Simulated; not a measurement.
# Geometry relaxation, with input and output: Si$_{2}$C (part 1 of 2)

Si$_{2}$C (P1, 6 atoms in the cell), computed with DFT PBE, scalar-relativistic, plane waves, PAW, no spin polarisation.

The structure was made by a generator, so it may or may not be a known phase.

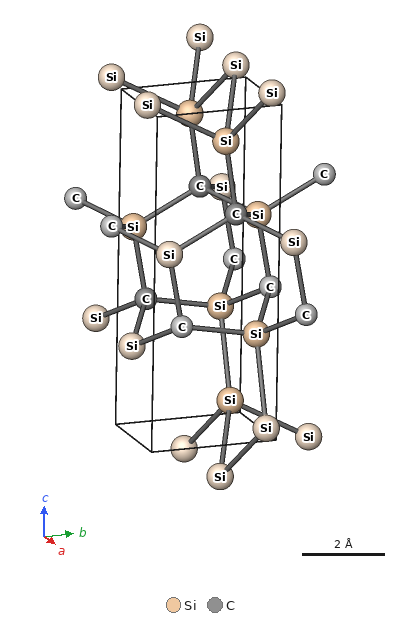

Figure 1. The input geometry (ball-and-stick view of the cell of the calculation, seen slightly off an axis; neighbours outside the cell are drawn fainter). Near neighbours in the crystal (not all of them lie inside the picture): Si has 1 C at 1.88 Å and 3 Si at 2.27 to 2.31 Å; Si has 3 C at 1.94 to 1.95 Å and 1 Si at 2.41 Å; Si has 4 C at 1.88 to 1.94 Å; Si has 4 Si at 2.27 to 2.41 Å; C has 4 Si at 1.88 to 1.95 Å.

### Key numbers

| quantity | value |
| --- | --- |
| outcome | converged |
| space group (tolerance 0.01 Å) | P1 (1) |
| electrons treated | 24 |
| free energy | −3043.9005 eV |
| Fermi energy | 10.057 eV |
| gap on the k-point mesh | none (metallic) |
| pressure | 0.00 GPa |
| final volume | 74.95 Å³ |
| largest force (length of the vector) at the end | 0.021 eV/Å |
| final cell | a = 3.145 Å, b = 3.149 Å, c = 8.788 Å, α = 80.09°, β = 86.86°, γ = 61.01° |
| hardware | 1 thread of Arm Neoverse V2, 256 GiB of memory available, shared host |
| wall time | 32 s |
| peak memory | 0.32 GiB |

### Input
```yaml
crystal:
  lattice:
    - [3.1472696809, 0.0, 0.0]
    - [1.5580730621, 2.7745464601, 0.0]
    - [0.5023866518, 1.4646002609, 8.4596738288]
  atoms:
    - { symbol: Si, position: [0.0278036008, 0.5475521052, 0.9100107073] }
    - { symbol: Si, position: [0.9549204124, 0.840732791, 0.3183541007] }
    - { symbol: Si, position: [0.3355348145, 0.0184287869, 0.6166410546] }
    - { symbol: Si, position: [0.3714038374, 0.810537535, 0.0728351448] }
    - { symbol: C, position: [0.0140199123, 0.6429590191, 0.6880436793] }
    - { symbol: C, position: [0.2963174225, 0.1397897629, 0.3941153133] }
basis:
  ecutwfc: 420
kpoints:
  mp_grid: { grid: [6, 6, 2] }
hamiltonian:
  xc: pbe
scf:
  occupations: { method: gaussian, width: 0.1 }
  lower_state_search: "off"
output:
  forces: true
  stress: true
  eigenvalues: true
relax:
  adjacent_minimum: "off"
  f_tol: 0.04
  max_steps: 70
  cell: { stress_tol: 0.4 }
```

Run as:
```bash
dft run input.yaml --threads 1 --pin off --max-ram 2560MiB --backend cpu --events-out ev --progress --plain --runs-dir out
```

### Output
```
Engine: dft, aarch64-unknown-linux-gnu
Pseudopotentials: kind: paw
Pseudopotential: Si, paw, valence charge 4, recommended cutoff 420 eV (normal), Si.paw
Pseudopotential: C, paw, valence charge 4, recommended cutoff 420 eV (normal), C.paw
Functional definition: PBE
  parameter kappa = 0.804
  parameter beta = 0.06672455060314922
  exchange = pbe_x(kappa = kappa, mu = beta*pi^2/3)
  correlation = pbe_c(beta = beta)
Crystal: 6 atoms, lattice volume = 73.872 Å³
Basis set: ecut = 420 eV, 1447 PW (Γ), exchange–correlation on 48×48×120 points (8 copies of the dense FFT grid, shifted against one another)
Bands: 18, of which v1, the nominal top of the filled ones, is band 12 counted from 1 (11 counted from 0)
Symmetry: 1 space group operations
Space group: P1 (ITA 1), of the structure as read, at distance tolerance 4.2e-5 Å
k-points: 40 of 72 (time reversal used)
Non-local potential: Si, projectors of the file, l = 0: 2, l = 1: 2, l = 2: 2
Non-local potential: C, projectors of the file, l = 0: 2, l = 1: 2, l = 2: 1
PAW form: soft (Blöchl's): semilocal exchange-correlation on the pseudo side does not see the compensation charge
PAW one-centre angular grid: Si, 110 points (default); XC on 64 Gauss nodes
PAW one-centre angular grid: C, 110 points (default); XC on 64 Gauss nodes
Initial density: superposition of atomic densities (neutral atoms: chi_scale 0, normalization atom), corrected by the library's trained network
Initial wavefunctions: pseudopotential atomic-orbital guess
Functional: x = pbe(κ = 0.804, μ = 0.2195149727645171), c = pbe(β = 0.06672455060314922)
SCF iter   1: F=—  HF=-3043.855649 eV  |F-HF|=—  |Δ(HF+E_count)|=         —  Δρ=3.92e-3  dr2=2.14e-2  ethr=1.77e-3  ⟨swp⟩=5.9  Hψ=4366  notcnv=0  defer=2
preconditioner: auto → none  [metal: Δε(μ)=0.088 eV  Ē_g=10.112 eV  σ=0.100 eV  W_gap=0.40  n_scr=6 (ndim 8)  ℏωp=21.2 eV  f_vac=0.000  D(μ)=1.12/eV (n_scr^D=4)  sad-step TF]
SCF iter   2: F=—  HF=-3043.855111 eV  |F-HF|=—  |Δ(HF+E_count)|=   5.37e-4  Δρ=2.35e-3  dr2=1.10e-2  ethr=8.91e-5  ⟨swp⟩=1.0  Hψ=1040  notcnv=0  defer=2
SCF iter   3: F=—  HF=-3043.853643 eV  |F-HF|=—  |Δ(HF+E_count)|=   1.47e-3  Δρ=7.00e-4  dr2=8.22e-4  ethr=4.59e-5  ⟨swp⟩=2.0  Hψ=794  notcnv=0  defer=2
SCF iter   4: F=—  HF=-3043.853472 eV  |F-HF|=—  |Δ(HF+E_count)|=   1.71e-4  Δρ=1.75e-4  dr2=6.79e-5  ethr=3.43e-6  ⟨swp⟩=2.5  Hψ=1085  notcnv=0  defer=2
SCF iter   5: F=—  HF=-3043.853470 eV  |F-HF|=—  |Δ(HF+E_count)|=   2.21e-6  Δρ=9.01e-5  dr2=3.01e-5  ethr=2.83e-7  ⟨swp⟩=2.5  Hψ=1002  notcnv=0  defer=2
SCF iter   6: F=—  HF=-3043.853466 eV  |F-HF|=—  |Δ(HF+E_count)|=   4.02e-6  Δρ=2.69e-5  dr2=1.18e-6  ethr=1.26e-7  ⟨swp⟩=2.1  Hψ=797  notcnv=0  defer=2
SCF iter   7: F=-3043.853466 eV  HF=-3043.853466 eV  |F-HF|=1.04e-8  |Δ(HF+E_count)|=   8.58e-8  Δρ=9.93e-6  dr2=6.42e-8  ethr=4.17e-10  ⟨swp⟩=8.1  Hψ=3830  notcnv=0
SCF 1 converged in 7 iterations: F = -3043.853466 eV  dr2 = 6.42e-8
  greatest PAW one-centre occupation: 0.667 electrons in one spin orbital (limit 2), on the Si atom at site 3 (counted from 0), in its partial waves of l = 0
relax step   1: F+E_penalty+E_count = -3043.85346550 eV  Δ(F+E_penalty+E_count) = +0.000e0 eV  max|allowed force component| = 2.401e-1 eV/Å  Δτ_max = 0.0000 Å  P = +2.630 GPa  Ω = 73.872 Å³  (7 SCF iters, dr2 threshold 1.00e-7 eV, accepted)
Crystal: 6 atoms, lattice volume = 74.863 Å³
Basis set: ecut = 420 eV, 1459 PW (Γ), exchange–correlation on 48×48×120 points (8 copies of the dense FFT grid, shifted against one another)
Initial density: handed on by an earlier stage of this run
Initial wavefunctions: those handed on with the density
iter 1 solved again at ethr=2.15e-4 eV; its pass at ethr=3.10e-3 eV (dr2=5.16e-2 eV) is discarded
SCF iter   1: F=—  HF=-3043.894344 eV  |F-HF|=—  |Δ(HF+E_count)|=         —  Δρ=5.85e-3  dr2=5.12e-2  ethr=2.15e-4  ⟨swp⟩=1.0  Hψ=4812  notcnv=0
preconditioner: auto → none  [metal: Δε(μ)=0.084 eV  Ē_g=10.068 eV  σ=0.100 eV  W_gap=0.40  n_scr=6 (ndim 8)  ℏωp=21.0 eV  f_vac=0.000  D(μ)=0.95/eV (n_scr^D=4)]
SCF iter   2: F=—  HF=-3043.886578 eV  |F-HF|=—  |Δ(HF+E_count)|=   7.77e-3  Δρ=2.58e-3  dr2=1.29e-2  ethr=2.13e-4  ⟨swp⟩=2.5  Hψ=1031  notcnv=0
SCF iter   3: F=—  HF=-3043.885052 eV  |F-HF|=—  |Δ(HF+E_count)|=   1.53e-3  Δρ=1.43e-3  dr2=1.90e-3  ethr=5.37e-5  ⟨swp⟩=2.3  Hψ=909  notcnv=0
SCF iter   4: F=—  HF=-3043.884903 eV  |F-HF|=—  |Δ(HF+E_count)|=   1.49e-4  Δρ=6.28e-4  dr2=2.72e-4  ethr=7.90e-6  ⟨swp⟩=1.2  Hψ=759  notcnv=0
SCF iter   5: F=—  HF=-3043.884934 eV  |F-HF|=—  |Δ(HF+E_count)|=   3.15e-5  Δρ=1.47e-4  dr2=1.03e-5  ethr=1.13e-6  ⟨swp⟩=2.0  Hψ=925  notcnv=0
SCF iter   6: F=-3043.884936 eV  HF=-3043.884936 eV  |F-HF|=4.97e-8  |Δ(HF+E_count)|=   1.84e-6  Δρ=2.30e-5  dr2=1.92e-7  ethr=2.50e-9  ⟨swp⟩=4.2  Hψ=3958  notcnv=0
SCF 2 converged in 6 iterations: F = -3043.884936 eV  dr2 = 1.92e-7
  greatest PAW one-centre occupation: 0.664 electrons in one spin orbital (limit 2), on the Si atom at site 3 (counted from 0), in its partial waves of l = 0
relax step   2: F+E_penalty+E_count = -3043.88493628 eV  Δ(F+E_penalty+E_count) = -3.147e-2 eV  max|allowed force component| = 3.214e-1 eV/Å  Δτ_max = 0.0475 Å  P = +0.426 GPa  Ω = 74.863 Å³  energy of the carried Pulay correction = -1.046e-3 eV  (6 SCF iters, dr2 threshold 6.00e-7 eV, accepted)
Crystal: 6 atoms, lattice volume = 74.952 Å³
Basis set: ecut = 420 eV, 1465 PW (Γ), exchange–correlation on 48×48×120 points (8 copies of the dense FFT grid, shifted against one another)
iter 1 solved again at ethr=6.61e-6 eV; its pass at ethr=3.10e-3 eV (dr2=1.59e-3 eV) is discarded
SCF iter   1: F=—  HF=-3043.896164 eV  |F-HF|=—  |Δ(HF+E_count)|=         —  Δρ=1.25e-3  dr2=1.73e-3  ethr=6.61e-6  ⟨swp⟩=2.5  Hψ=4375  notcnv=0
preconditioner: auto → none  [metal: Δε(μ)=0.079 eV  Ē_g=10.058 eV  σ=0.100 eV  W_gap=0.39  n_scr=6 (ndim 8)  ℏωp=21.0 eV  f_vac=0.000  D(μ)=0.68/eV (n_scr^D=2)]
SCF iter   2: F=—  HF=-3043.895884 eV  |F-HF|=—  |Δ(HF+E_count)|=   2.79e-4  Δρ=5.54e-4  dr2=4.85e-4  ethr=6.61e-6  ⟨swp⟩=2.5  Hψ=1065  notcnv=0
SCF iter   3: F=—  HF=-3043.895866 eV  |F-HF|=—  |Δ(HF+E_count)|=   1.80e-5  Δρ=3.04e-4  dr2=8.71e-5  ethr=2.02e-6  ⟨swp⟩=2.2  Hψ=899  notcnv=0
SCF iter   4: F=—  HF=-3043.895860 eV  |F-HF|=—  |Δ(HF+E_count)|=   6.25e-6  Δρ=1.38e-4  dr2=1.60e-5  ethr=3.63e-7  ⟨swp⟩=1.1  Hψ=736  notcnv=0
SCF iter   5: F=—  HF=-3043.895859 eV  |F-HF|=—  |Δ(HF+E_count)|=   1.10e-6  Δρ=3.48e-5  dr2=9.70e-7  ethr=6.66e-8  ⟨swp⟩=1.9  Hψ=916  notcnv=0
SCF iter   6: F=-3043.895859 eV  HF=-3043.895859 eV  |F-HF|=1.46e-9  |Δ(HF+E_count)|=   1.86e-8  Δρ=4.71e-6  dr2=8.67e-9  ethr=2.50e-9  ⟨swp⟩=5.1  Hψ=3128  notcnv=0
SCF 3 converged in 6 iterations: F = -3043.895859 eV  dr2 = 8.67e-9
  greatest PAW one-centre occupation: 0.665 electrons in one spin orbital (limit 2), on the Si atom at site 3 (counted from 0), in its partial waves of l = 0
relax step   3: F+E_penalty+E_count = -3043.89585889 eV  Δ(F+E_penalty+E_count) = -1.092e-2 eV  max|allowed force component| = 1.522e-1 eV/Å  Δτ_max = 0.0093 Å  P = +0.217 GPa  Ω = 74.952 Å³  energy of the carried Pulay correction = -1.139e-3 eV  (6 SCF iters, dr2 threshold 6.00e-7 eV, accepted)
Crystal: 6 atoms, lattice volume = 75.015 Å³
Basis set: ecut = 420 eV, 1467 PW (Γ), exchange–correlation on 48×48×120 points (8 copies of the dense FFT grid, shifted against one another)
iter 1 solved again at ethr=1.52e-5 eV; its pass at ethr=3.10e-3 eV (dr2=3.64e-3 eV) is discarded
SCF iter   1: F=—  HF=-3043.899319 eV  |F-HF|=—  |Δ(HF+E_count)|=         —  Δρ=1.82e-3  dr2=3.94e-3  ethr=1.52e-5  ⟨swp⟩=2.7  Hψ=4358  notcnv=0
preconditioner: auto → none  [metal: Δε(μ)=0.051 eV  Ē_g=10.048 eV  σ=0.100 eV  W_gap=0.28  n_scr=6 (ndim 8)  ℏωp=21.0 eV  f_vac=0.000  D(μ)=0.99/eV (n_scr^D=4)]
SCF iter   2: F=—  HF=-3043.898635 eV  |F-HF|=—  |Δ(HF+E_count)|=   6.84e-4  Δρ=7.69e-4  dr2=9.78e-4  ethr=1.52e-5  ⟨swp⟩=2.5  Hψ=1060  notcnv=0
SCF iter   3: F=—  HF=-3043.898516 eV  |F-HF|=—  |Δ(HF+E_count)|=   1.19e-4  Δρ=4.12e-4  dr2=2.08e-4  ethr=4.07e-6  ⟨swp⟩=2.3  Hψ=911  notcnv=0
SCF iter   4: F=—  HF=-3043.898539 eV  |F-HF|=—  |Δ(HF+E_count)|=   2.37e-5  Δρ=1.79e-4  dr2=2.83e-5  ethr=8.66e-7  ⟨swp⟩=1.1  Hψ=726  notcnv=0
SCF iter   5: F=—  HF=-3043.898537 eV  |F-HF|=—  |Δ(HF+E_count)|=   2.36e-6  Δρ=4.16e-5  dr2=1.41e-6  ethr=1.18e-7  ⟨swp⟩=1.8  Hψ=921  notcnv=0
SCF iter   6: F=-3043.898537 eV  HF=-3043.898537 eV  |F-HF|=4.09e-9  |Δ(HF+E_count)|=   6.07e-9  Δρ=6.97e-6  dr2=1.83e-8  ethr=2.50e-9  ⟨swp⟩=5.6  Hψ=3391  notcnv=0
SCF 4 converged in 6 iterations: F = -3043.898537 eV  dr2 = 1.83e-8
relax step   4: F+E_penalty+E_count = -3043.89853693 eV  Δ(F+E_penalty+E_count) = -2.678e-3 eV  max|allowed force component| = 6.712e-2 eV/Å  Δτ_max = 0.0218 Å  P = -0.229 GPa  Ω = 75.015 Å³  energy of the carried Pulay correction = -1.205e-3 eV  (6 SCF iters, dr2 threshold 6.00e-7 eV, accepted)
Crystal: 6 atoms, lattice volume = 74.953 Å³
iter 1 solved again at ethr=3.27e-6 eV; its pass at ethr=3.10e-3 eV (dr2=7.85e-4 eV) is discarded
SCF iter   1: F=—  HF=-3043.899160 eV  |F-HF|=—  |Δ(HF+E_count)|=         —  Δρ=1.10e-3  dr2=8.21e-4  ethr=3.27e-6  ⟨swp⟩=2.8  Hψ=4397  notcnv=0
preconditioner: auto → none  [metal: Δε(μ)=0.069 eV  Ē_g=10.056 eV  σ=0.100 eV  W_gap=0.36  n_scr=6 (ndim 8)  ℏωp=21.0 eV  f_vac=0.000  D(μ)=0.93/eV (n_scr^D=4)]
SCF iter   2: F=—  HF=-3043.898972 eV  |F-HF|=—  |Δ(HF+E_count)|=   1.88e-4  Δρ=4.59e-4  dr2=1.17e-4  ethr=3.27e-6  ⟨swp⟩=2.8  Hψ=1199  notcnv=0
SCF iter   3: F=—  HF=-3043.899016 eV  |F-HF|=—  |Δ(HF+E_count)|=   4.37e-5  Δρ=1.79e-4  dr2=6.77e-5  ethr=4.86e-7  ⟨swp⟩=2.6  Hψ=1071  notcnv=0
SCF iter   4: F=—  HF=-3043.899008 eV  |F-HF|=—  |Δ(HF+E_count)|=   8.35e-6  Δρ=6.82e-5  dr2=2.18e-6  ethr=2.82e-7  ⟨swp⟩=2.0  Hψ=833  notcnv=0
iter 5 did not close the SCF: its close was put off for the readings that it lacked (scf_convergence_deferred on its scf_iter line)
SCF iter   5: F=-3043.899008 eV  HF=-3043.899008 eV  |F-HF|=1.30e-7  |Δ(HF+E_count)|=   3.50e-7  Δρ=1.25e-5  dr2=1.94e-7  ethr=9.08e-9  ⟨swp⟩=2.4  Hψ=1064  notcnv=0
SCF iter   6: F=-3043.899008 eV  HF=-3043.899008 eV  |F-HF|=1.23e-10  |Δ(HF+E_count)|=   2.70e-8  Δρ=3.52e-6  dr2=5.50e-9  ethr=8.10e-10  ⟨swp⟩=2.6  Hψ=2546  notcnv=0
SCF 5 converged in 6 iterations: F = -3043.899008 eV  dr2 = 5.50e-9
relax step   5: F+E_penalty+E_count = -3043.89900789 eV  Δ(F+E_penalty+E_count) = -4.710e-4 eV  max|allowed force component| = 1.615e-2 eV/Å  Δτ_max = 0.0145 Å  P = -0.032 GPa  Ω = 74.953 Å³  energy of the carried Pulay correction = -1.141e-3 eV  (6 SCF iters, dr2 threshold 2.82e-7 eV, accepted)
Initial wavefunctions: pseudopotential atomic-orbital guess (no wavefunctions were taken with the density)
iter 1 solved again at ethr=3.50e-7 eV; its pass at ethr=3.10e-3 eV (dr2=8.39e-5 eV) is discarded
SCF iter   1: F=—  HF=-3043.900438 eV  |F-HF|=—  |Δ(HF+E_count)|=         —  Δρ=8.68e-5  dr2=7.36e-7  ethr=3.50e-7  ⟨swp⟩=3.0  Hψ=6199  notcnv=0
preconditioner: auto → none  [metal: Δε(μ)=0.063 eV  Ē_g=10.055 eV  σ=0.100 eV  W_gap=0.33  n_scr=6 (ndim 8)  ℏωp=21.0 eV  f_vac=0.000  D(μ)=0.94/eV (n_scr^D=4)]
SCF iter   2: F=—  HF=-3043.900482 eV  |F-HF|=—  |Δ(HF+E_count)|=   4.46e-5  Δρ=4.37e-5  dr2=1.58e-7  ethr=3.07e-9  ⟨swp⟩=2.0  Hψ=1162  notcnv=0
SCF iter   3: F=—  HF=-3043.900483 eV  |F-HF|=—  |Δ(HF+E_count)|=   8.82e-7  Δρ=5.86e-6  dr2=2.16e-8  ethr=6.57e-10  ⟨swp⟩=2.0  Hψ=1170  notcnv=0
SCF iter   4: F=—  HF=-3043.900483 eV  |F-HF|=—  |Δ(HF+E_count)|=   9.26e-9  Δρ=1.57e-6  dr2=5.82e-9  ethr=9.02e-11  ⟨swp⟩=2.2  Hψ=1091  notcnv=0
iter 5 did not close the SCF: its close was put off for the readings that it lacked (scf_convergence_deferred on its scf_iter line)
SCF iter   5: F=-3043.900483 eV  HF=-3043.900483 eV  |F-HF|=4.73e-11  |Δ(HF+E_count)|=  3.72e-10  Δρ=5.29e-7  dr2=9.89e-11  ethr=2.42e-11  ⟨swp⟩=2.2  Hψ=909  notcnv=0
SCF iter   6: F=-3043.900483 eV  HF=-3043.900483 eV  |F-HF|=9.09e-13  |Δ(HF+E_count)|=  7.28e-11  Δρ=2.06e-7  dr2=2.03e-11  ethr=1.00e-12  ⟨swp⟩=1.8  Hψ=2199  notcnv=0
SCF 6 converged in 6 iterations: F = -3043.900483 eV  dr2 = 2.03e-11
relax step   6: F+E_penalty+E_count = -3043.90048306 eV  Δ(F+E_penalty+E_count) = -1.475e-3 eV  max|allowed force component| = 1.622e-2 eV/Å  Δτ_max = 0.0000 Å  P = -0.002 GPa  Ω = 74.953 Å³  stress off target by 8.98e-2 GPa  SCF on the basis re-selected at this cell (its energy is not comparable with the rows above)  (6 SCF iters)
```
